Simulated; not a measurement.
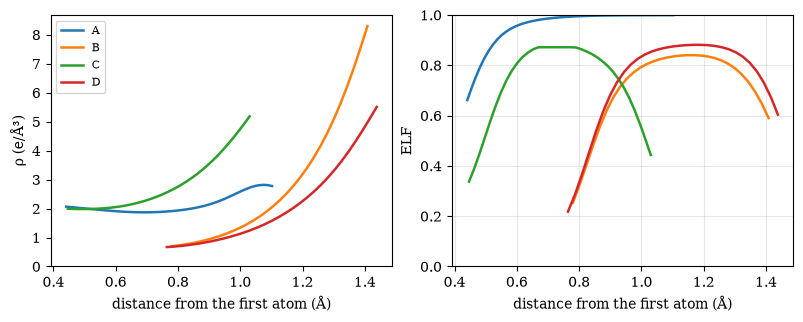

Figure. CH$_{6}$FOSi (charge −1). Electron density and electron localisation function along straight lines between neighbouring atoms. The curves leave out the atomic cores.

Geometry: PBE0-D4/def2-TZVPD.

All numbers below come from an electronic-structure code, RKS PBE0-D4/def2-TZVPPD.

The calculation's input:

```
crystal:
  periodic: [false, false, false]
  atoms:
    - {symbol: F, position_ang: [-1.144453, -0.469267, -2.559889]}
    - {symbol: C, position_ang: [0.360599, 0.201331, 1.457373]}
    - {symbol: O, position_ang: [0.930723, 0.228327, 0.208561]}
    - {symbol: Si, position_ang: [-0.160473, -0.132666, -1.173474]}
    - {symbol: H, position_ang: [-0.464697, 0.934267, 1.565781]}
    - {symbol: H, position_ang: [1.108306, 0.435836, 2.232044]}
    - {symbol: H, position_ang: [-0.071678, -0.788798, 1.708065]}
    - {symbol: H, position_ang: [1.032272, 0.064356, -2.068280]}
    - {symbol: H, position_ang: [-1.078557, 1.011992, -0.787418]}
    - {symbol: H, position_ang: [-0.512042, -1.485378, -0.582964]}
basis:
  gaussian: {orbitals: "def2-TZVPPD.json"}
total_charge: -1
hamiltonian: {xc: pbe0, dispersion: d4}
output: {orbitals: {seedname: orbitals}}
```

Command:

```sh
dft run in.yaml --threads 4 --pin off --events-out ev --progress --plain --max-ram 9574MiB
```

### Which curve belongs to which contact (C–H, C–O, Si–F and Si–O)? The first atom named is at distance zero.

Curve A: C–H (1.10 Å): ρ is about 2 e/Å³ halfway; the ELF climbs to about 1 towards the hydrogen, as it does in any bond to H: an ordinary covalent bond to hydrogen. Curve B: Si–F (1.73 Å): ρ at the midpoint is about 0.85 e/Å³; the ELF peaks at about 0.85 in the valence shell of F, 0.6 Å from its nucleus, and is about 0.55 at the midpoint. Curve C: C–O (1.37 Å): the density is about 2.2 e/Å³ at the midpoint, with its minimum of 2 e/Å³ about 0.5 Å from C; the ELF peaks at about 0.85 between the atoms; a polar covalent bond. Curve D: Si–O (1.80 Å): ρ is about 0.85 e/Å³ halfway; the ELF peaks at about 0.90 between the atoms; a polar covalent bond.

The PBE0-D4/def2-TZVPPD run behind this (10 atoms in its input) took 1.9 s of wall time on 4 threads of Intel Xeon 6975P-C. The host was shared, and the program was a development build.
